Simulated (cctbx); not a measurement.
# Structure factors of BaBiO₃: free atoms against the crystal

BaBiO₃ (space group Pm3̄m, No. 221), with a = 4.421 Å. Static structure factors of the conventional cell, from a density by PBE in GPAW (a 550 eV cutoff and 4 × 4 × 4 k-points), are set against those of free spherical atoms at the same places. The cell and the atoms were relaxed with PBE first. The right panel gives the relative changes of the structure factors for X-rays and for electrons, without the weakest reflections.

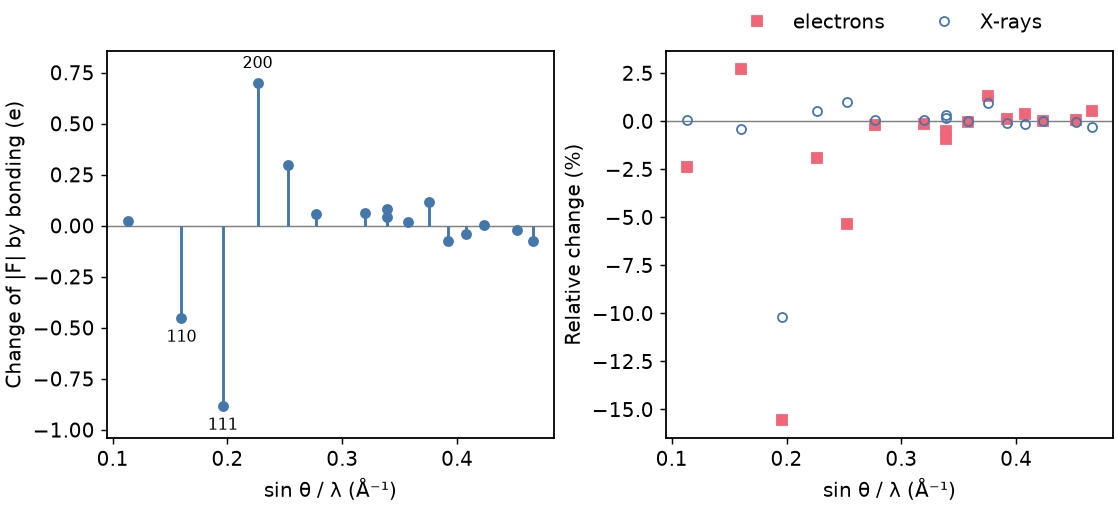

Among the reflections shown the largest change is on 111: |F| goes from 8.69 to 7.80 e, a change of −10.2 %. Past 0.32 Å⁻¹ no reflection shown changes by more than 0.12 e. The outer electrons, which bonding moves, are spread out in space, so they scatter to low angles; the compact cores rule the rest. Electrons feel the nuclei and the electrons together, and at low angles the two nearly cancel, so the same change of density weighs more: for electrons the structure factor of 111 changes by −15.6 %, for X-rays by −10.2 %.

| reflection | d (Å) | free atoms (e) | crystal (e) | change (e) |
| --- | --- | --- | --- | --- |
| 100 | 4.421 | 34.07 | 34.09 | 0.022 |
| 110 | 3.126 | 114.43 | 113.98 | −0.454 |
| 111 | 2.553 | 8.69 | 7.80 | −0.885 |
| 200 | 2.211 | 126.47 | 127.17 | 0.701 |
| 210 | 1.977 | 29.40 | 29.70 | 0.298 |
| 211 | 1.805 | 99.63 | 99.69 | 0.060 |
| 220 | 1.563 | 110.03 | 110.09 | 0.064 |
| 221 | 1.474 | 26.61 | 26.70 | 0.084 |

The structure is taken as given: this run doesn't tell whether it is the form that the compound takes at room conditions.

Values given without a source come from calculations.

Wall times in the study that this comes from, which may hold more runs than are used here (BaBiO3), on shared hosts:

| program | run | level | atoms | k-mesh | cutoff | hardware | wall time |
| --- | --- | --- | --- | --- | --- | --- | --- |
| GPAW | SCF and density | PBE | 5 | 4×4×4 | 550 eV | 4 MPI ranks of Arm Neoverse V2 | 6.5 s |
| cctbx | structure factors | – | – | – | – | 1 thread of Arm Neoverse V2 | 0.23 s |

Each time is that of one step. Some steps read the files of earlier runs, which need not all be listed here.
